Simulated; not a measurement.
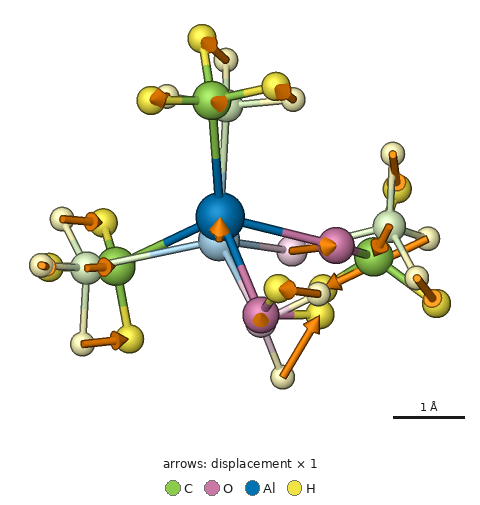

A relaxation of C₃H₁₁AlO₂ (coarse preliminary run). The starting structure is drawn faded, the final one solid; orange arrows show the displacements, at their true length. The two geometries are superimposed by the best rigid fit.

The picture is a ball-and-stick view, seen at a tilt.

The start comes from a force field.

Level of theory: RKS PBE-D4/def2-SVP.

The input:
```yaml
crystal:
  periodic: [false, false, false]
  atoms:
    - {symbol: C, position_ang: [-0.738700, -2.109400, 0.721800]}
    - {symbol: O, position_ang: [-1.321400, -0.975500, 0.003700]}
    - {symbol: Al, position_ang: [-0.118600, 0.418300, -0.066700]}
    - {symbol: C, position_ang: [1.657300, -0.171300, -0.965800]}
    - {symbol: C, position_ang: [-0.864300, 1.925500, -1.095300]}
    - {symbol: O, position_ang: [0.306500, 0.999600, 1.647600]}
    - {symbol: H, position_ang: [-0.543600, -1.793300, 1.771200]}
    - {symbol: H, position_ang: [0.160500, -2.448600, 0.203400]}
    - {symbol: H, position_ang: [-1.539500, -2.858800, 0.765000]}
    - {symbol: H, position_ang: [2.148800, 0.705500, -1.296000]}
    - {symbol: H, position_ang: [1.310600, -0.826800, -1.804500]}
    - {symbol: H, position_ang: [2.228000, -0.747200, -0.230800]}
    - {symbol: H, position_ang: [-0.188000, 2.796400, -1.124100]}
    - {symbol: H, position_ang: [-1.825700, 2.282000, -0.565400]}
    - {symbol: H, position_ang: [-1.094300, 1.585100, -2.107400]}
    - {symbol: H, position_ang: [0.926900, 0.330100, 2.028700]}
    - {symbol: H, position_ang: [-0.523500, 0.887800, 2.154800]}
basis:
  gaussian: {orbitals: def2-SVP}
hamiltonian: {xc: pbe, dispersion: d4}
relax: {f_tol: 0.03, max_steps: 200}
```

Launched with:
```bash
dft run in.yaml --threads 4 --pin off --events-out ev --progress --plain --max-ram 11315MiB
```

What did the optimiser do to the structure, and how much energy did it gain?

Answer. H9 moves most after the best rigid fit: 1.67 Å. Largest moves by element: H 1.67 Å, O 1.32 Å, C 0.65 Å, Al 0.42 Å. Near-neighbour distances that change, for instance: Al3–O6 1.859 → 2.031 Å, Al3–C4 2.076 → 1.973 Å, C1–O2 1.463 → 1.401 Å, C4–H10 1.058 → 1.112 Å. Bond angles that change, for instance: O2–Al3–O6 110.5° → 78.7°, C1–O2–Al3 110.2° → 133.0°, Al3–O6–H17 104.4° → 81.9°. Among other motions, groups turn about C1–O2 by about 145°, Al3–O6 by about 30°. Over 33 geometry steps the energy falls by 1.192 eV. Largest force component: 4 eV/Å at the start, 0.023 eV/Å at the end. The run took 57 s on 4 threads of Arm Neoverse V2, on a shared host.
